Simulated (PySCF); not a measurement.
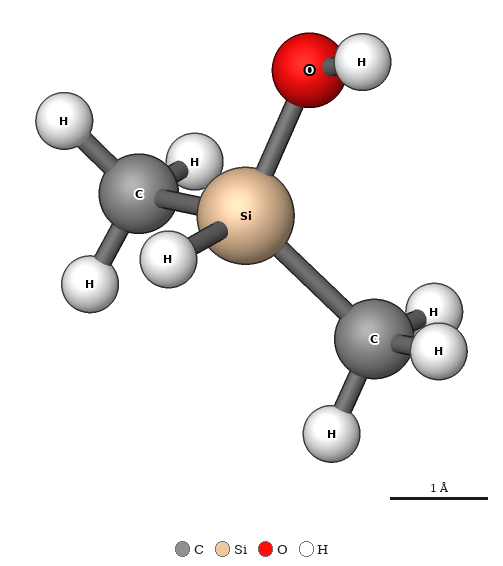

Figure 1. The input geometry (ball-and-stick view, seen at a tilt). Bond lengths as drawn: C–H 1.10 Å, C–Si 1.86 to 1.87 Å, H–O 0.96 Å, H–Si 1.50 Å and O–Si 1.67 Å.

**Run report: C$_{2}$H$_{8}$OSi, frequency calculation**

The run: frequency calculation of C$_{2}$H$_{8}$OSi (dimethylsilanol), SMILES C[SiH](C)O. Method and program: PBE0/pcSseg-1 displacements along normal modes, gas phase (PySCF 2.14.0).

The input sets isotopic masses.

### Input file
```
{"job": {"xc": "PBE0", "basis": "pcSseg-1", "grid": 2, "temperatures": [700, 1000], "kind": "vib", "mass_numbers": [12, 28, 12, 16, 1, 1, 1, 1, 1, 2, 1, 1]}, "charge": 0, "multiplicity": 1}
C     -1.471442    -0.582174    -0.208735
Si     0.107452     0.412062    -0.350862
C      1.547369    -0.475971     0.424997
O     -0.015136     1.867463     0.462267
H     -2.328339    -0.057467    -0.649072
H     -1.376960    -1.542411    -0.731838
H     -1.714357    -0.794899     0.839476
H      0.370733     0.664588    -1.802613
H      2.465556     0.116617     0.344276
H      1.362978    -0.662445     1.489636
H      1.726661    -1.442452    -0.061078
H     -0.669721     2.494345     0.139437
```

The first line tells a small driver script what to run in PySCF; the rest is the geometry in Å.

Launch command:
```bash
OMP_NUM_THREADS=1 python <driver script> task.json out
```

### Output
```
mode    cm-1    km/mol   phi_rrr   E(+)/cm-1  E(-)/cm-1
  1    126.27     1.72      13.8      61.85      60.37
  2    167.84     0.07      -0.4      69.50      69.70
  3    186.14    40.48      -2.6      61.66      62.03
  4    223.88    49.19     -23.6      84.26      86.15
  5    241.01    12.07      11.2      44.39      43.90
  6    271.71    32.91       1.1      50.68      50.76
  7    563.35    13.70      -2.2     102.41     102.41
  8    645.20     3.02     -97.9     112.73     119.75
  9    692.22    22.73     -14.6     125.07     125.83
 10    701.76    39.04      51.0     128.52     124.90
 11    757.92    32.89       6.5     137.31     136.64
 12    802.20   131.00     116.5     151.54     143.03
 13    815.61    39.90     -57.9     144.92     149.16
 14    839.26    99.79      31.8     152.48     150.24
 15    925.44   224.23     -13.4     166.28     167.53
 16    950.87   173.11     -45.3     169.75     172.95
 17   1198.67    49.82     117.5     220.56     212.22
 18   1256.73     2.27      -0.7     226.29     226.41
 19   1285.99    49.10     179.8     238.41     225.42
 20   1419.20    14.52     -77.8     252.70     258.50
 21   1449.04     5.99     -62.3     258.65     263.15
 22   1452.09    11.54      31.3     262.61     260.24
 23   2203.42   197.24    1232.5     444.06     355.53
 24   2277.92     0.72    1210.1     456.50     369.50
 25   3042.33     2.79   -1049.4     511.54     587.03
 26   3085.73     2.60    1332.5     606.00     510.30
 27   3129.46     6.14     198.4     573.35     559.03
 28   3135.54     4.84    -834.8     537.48     597.32
 29   3144.74     3.37    -342.6     556.70     581.37
 30   3897.33    92.01    2605.4     803.23     616.47
```

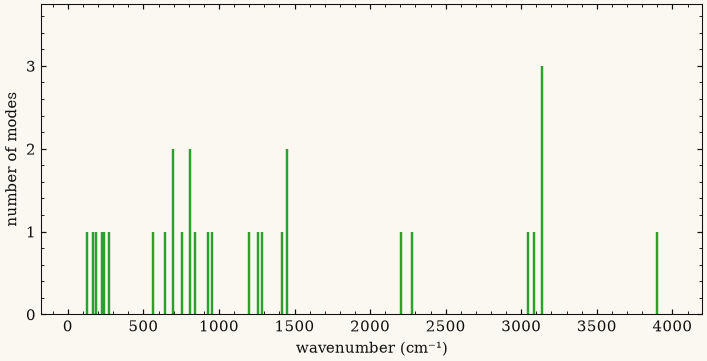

Figure 2. Harmonic vibrational wavenumbers from the force constants; neighbouring modes closer than 17 cm⁻¹ are counted in one stick. 30 modes from 126 to 3897 cm⁻¹, none imaginary.

### Results in brief

- outcome: converged
- wavenumbers, lowest and highest: 126 and 3897 cm⁻¹
- hardware: 1 CPU thread, shared host
- wall time: 9.7 min
- peak memory: 0.63 GiB

Hardware used: one thread of Arm Neoverse V1. The machine was shared with other jobs.
